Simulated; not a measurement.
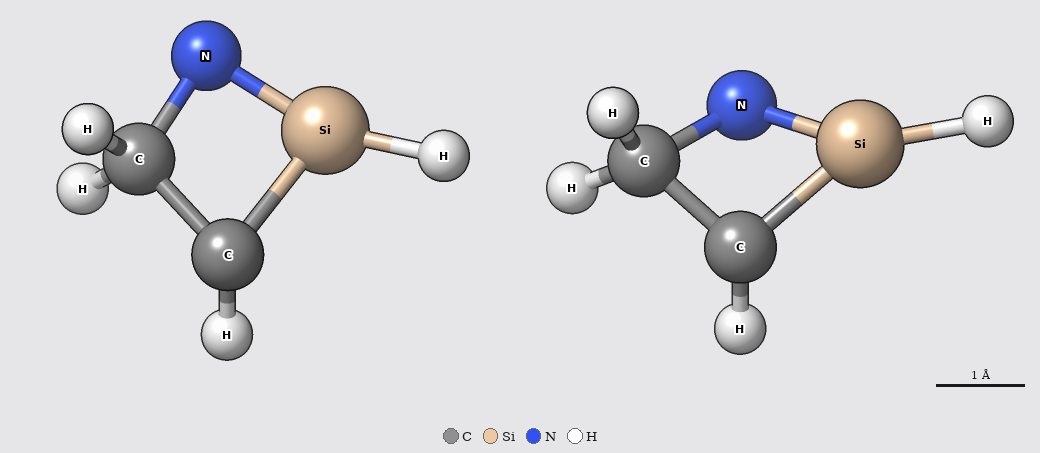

Two geometries of C₂H₄NSi (charge +1), drawn at one scale. One is the start of a relaxation, the other its converged end. The picture is a ball-and-stick view, seen face on.

All numbers below come from an electronic-structure code, RKS B3LYP/cc-pVDZ. Set-up: no spin polarisation; force threshold 0.02 eV/Å; at most 50 steps.

Q: Which of the two is the end point?

A: The right one is the relaxed one. The run was meant to prepare an end point of a later path (hydrogen shift) calculation, from a guessed geometry; whether the relaxed structure still is that end point isn't judged here. The largest move after the best rigid fit is that of the N atom, 0.63 Å. By element the largest moves are N 0.63 Å, H 0.48 Å, Si 0.48 Å, C 0.27 Å. Some distances before and after: C–N 2.463 → 1.852 Å, C–Si 2.167 → 2.489 Å, C–Si 1.909 → 1.809 Å, N–Si 1.632 → 1.706 Å. Among the angles between lasting bonds that change: C–Si–H 108.0° → 149.3°, C–C–N 107.9° → 76.8°, C–Si–N 87.8° → 63.5°. Among other motions, torsion angles change about C–N by about 35°. Over 8 accepted moves (9 points after the start) the energy falls by 257.1 kJ/mol. The largest force component goes from 3.5 to 0.0079 eV/Å. The line search rejected the trial step at point 8 of the run, counted from 0.

Run time: the B3LYP/cc-pVDZ relaxation behind this (8 atoms in its input) took 12 s of wall time on one thread of AMD EPYC 9R45 (Zen 5), with a peak memory of 0.17 GiB. Launch command: `dft run input.yaml --threads 1 --pin off --max-ram 2048MiB --backend cpu --events-out ev --progress --plain --runs-dir out`. The host was shared with other jobs. The program was a development build.
